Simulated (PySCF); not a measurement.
# [CuBr2]− (SMILES [Br][Cu-][Br]): r2SCAN/ccECP-cc-pVDZ (core potential)

Aim: the vertical ionisation energy of [CuBr2]− at r2SCAN/ccECP-cc-pVDZ (core potential), from 2 runs. 

Program for the calculation: PySCF 2.14.0.

2 further runs of the same task are left out: 1 that didn't finish, 1 set aside as unsound or not needed.

## Step 1: The system as given

[CuBr2]−: 3 atoms, total charge -1, spin state singlet. SMILES: `[Br][Cu-][Br]`. Geometry: a GFN2-xTB relaxation, a rough one for these elements and not checked as a minimum.

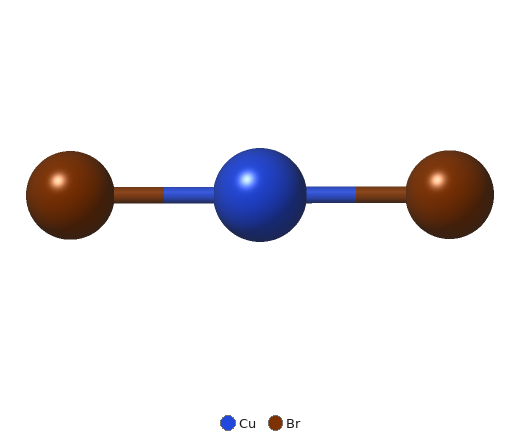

The structure, seen from a chosen angle (copper blue, bromine brown).

## Step 2: A single-point energy at r2SCAN/ccECP-cc-pVDZ (core potential)

Contents of job.py:

```python
from pyscf import gto, dft

mol = gto.M(
    atom='''
Cu    -0.000230    -0.000140     0.000250
Br    -0.015800    -0.019970     2.274020
Br     0.016030     0.020100    -2.274270
''',
    spin=0,
    basis='ccecp-cc-pvdz',
    ecp='ccecp',
    charge=-1,
    max_memory=1860,
    verbose=3,
)

mf = dft.RKS(mol, xc='r2scan')
mf.grids.level = 4
mf.conv_tol = 1e-10
mf.kernel()
if not mf.converged:
    mf = mf.newton().run(mf.mo_coeff, mf.mo_occ)

e_tot = mf.e_tot
print('E(%s) = %.9f' % ('R2SCAN', e_tot))
```

Command:

```sh
OMP_NUM_THREADS=1 python job.py
```

What it wrote:

```text
converged SCF energy = -223.389886542828
E(R2SCAN) = -223.389886543
```

Wall time 29 s (1 thread of Arm Neoverse V1, shared host); peak memory 0.33 GiB.

## Step 3: Doublet neutral CuBr2, same level

Contents of run.py:

```python
from pyscf import gto, dft

molecule = gto.M(
    atom='Cu -0.000230 -0.000140 0.000250; Br -0.015800 -0.019970 2.274020; Br 0.016030 0.020100 -2.274270',
    verbose=4,
    max_memory=1860,
    spin=1,
    ecp={'Cu': 'ccecp', 'Br': 'ccecp'},
    basis='ccecp-cc-pvdz',
)

ks = dft.UKS(molecule, xc='r2scan')
ks.grids.level = 4
ks.conv_tol = 1e-10
ks.kernel()
if not ks.converged:
    ks = ks.newton().run(ks.mo_coeff, ks.mo_occ)

e_final = ks.e_tot
print(f'total energy: {e_final:.8f} hartree')
```

Command:

```sh
OMP_NUM_THREADS=1 python run.py
```

What it wrote:

```text
PySCF version 2.14.0

[INPUT] num. atoms = 3
[INPUT] num. electrons = 33
[INPUT] charge = 0
[INPUT] spin (= nelec alpha-beta = 2S) = 1
[INPUT] symmetry False subgroup None
[INPUT] Mole.unit = angstrom
[INPUT] Symbol           X                Y                Z      unit          X                Y                Z       unit  Magmom
[INPUT]  1 Cu    -0.000230000000  -0.000140000000   0.000250000000 AA   -0.000434637009  -0.000264561657   0.000472431531 Bohr   0.0
[INPUT]  2 Br    -0.015800000000  -0.019970000000   2.274020000000 AA   -0.029857672768  -0.037737830708   4.297275001783 Bohr   0.0
[INPUT]  3 Br     0.016030000000   0.020100000000  -2.274270000000 AA    0.030292309777   0.037983495104  -4.297747433315 Bohr   0.0

[... 44 lines left out ...]
WARN: HOMO 0.0734446163582295 >= LUMO 0.0734446163582285
[... 10 lines left out ...]
WARN: HOMO -0.699899900385229 >= LUMO -0.699895681338081
[... 6 lines left out ...]
WARN: HOMO -0.310160429871971 >= LUMO -0.310123675352466
[... 18 lines left out ...]
WARN: beta  nocc = 16  HOMO -0.164484458706462 >= LUMO -0.164089411844057
[... 80 lines left out ...]
converged SCF energy = -223.252199448035  <S^2> = 0.75303128  2S+1 = 2.003029
total energy: -223.25219945 hartree
```

It took 82 s on 1 thread of Arm Neoverse V1, shared host; peak memory 0.34 GiB.

## Step 4: Results

At r2SCAN/ccECP-cc-pVDZ (core potential):

| quantity | value |
| --- | --- |
| singlet [CuBr2]−: total energy | -223.38989 Eh |
| singlet [CuBr2]−: HOMO energy | -0.52 eV |
| singlet [CuBr2]−: LUMO energy | 3.42 eV |
| singlet [CuBr2]−: HOMO–LUMO gap (to an unbound level, set by the basis) | 3.94 eV |
| doublet neutral CuBr2: total energy | -223.25220 Eh |
| doublet neutral CuBr2: dipole moment | 0.00 D |
| doublet neutral CuBr2: HOMO energy (highest over α and β) | -7.26 eV |
| doublet neutral CuBr2: LUMO energy (lowest over α and β) | -6.89 eV |
| doublet neutral CuBr2: ⟨S²⟩ | 0.753 |
| vertical detachment energy (to the doublet neutral) | 3.747 eV |

What this shows: The vertical ionisation energy comes to 3.75 eV (86 kcal/mol). The negative HOMO energy of the first species, 0.52 eV, lies 3.23 eV below that difference.
